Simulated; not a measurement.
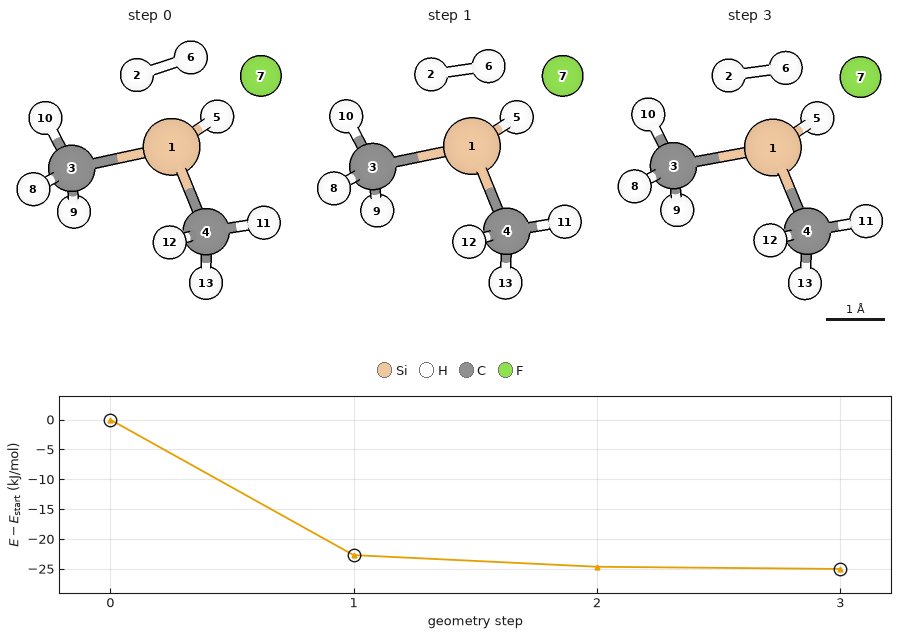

Frames of a constrained relaxation of C2H9FSi, marked on the history of the run. A ball-and-stick model, seen at a tilt.

The reaction that was planned forms Si1–F7, H2–H6 and breaks Si1–H2, H6–F7 (atoms numbered from 1 in input order).

The calculation used RKS PBE0-D4/def2-SVP. Set-up: held fixed: the distance between atoms 1 (Si) and 7 (F), the distance between atoms 2 (H) and 6 (H), the distance between atoms 1 (Si) and 2 (H), the distance between atoms 6 (H) and 7 (F), counting from 1; force threshold 0.04 eV/Å; at most 150 steps.

Describe the path.

H6 moves most after the best rigid fit: 0.25 Å. Largest moves by element: H 0.25 Å, C 0.08 Å, F 0.08 Å, Si 0.03 Å. Near-neighbour distances that change, for instance: Si1–H6 2.199 → 1.942 Å, Si1–C4 1.890 → 1.858 Å, Si1–H5 1.452 → 1.483 Å, Si1–C3 1.911 → 1.880 Å. Among the angles between lasting bonds that change: Si1–C3–H9 110.8° → 107.7°, H11–C4–H13 108.1° → 110.3°. Over 3 geometry steps the energy falls by 25.0 kJ/mol. Largest force component left free by the constraints: 1.2 eV/Å at the start, 0.033 eV/Å at the end. Cost: 12 s on 4 threads of Arm Neoverse N1, with other jobs on the host. From step 0 to 1: H6 moves most (0.21 Å), energy −22.7 kJ/mol. From step 1 to 3: H2 moves most (0.08 Å), energy −2.32 kJ/mol.

```json
{"step": "0", "E − E(0), kJ/mol": "0.00", "largest force component, eV/Å": "1.1541"}
{"step": "1", "E − E(0), kJ/mol": "-22.70", "largest force component, eV/Å": "0.2785"}
{"step": "2", "E − E(0), kJ/mol": "-24.65", "largest force component, eV/Å": "0.1559"}
{"step": "3", "E − E(0), kJ/mol": "-25.01", "largest force component, eV/Å": "0.0331"}
```
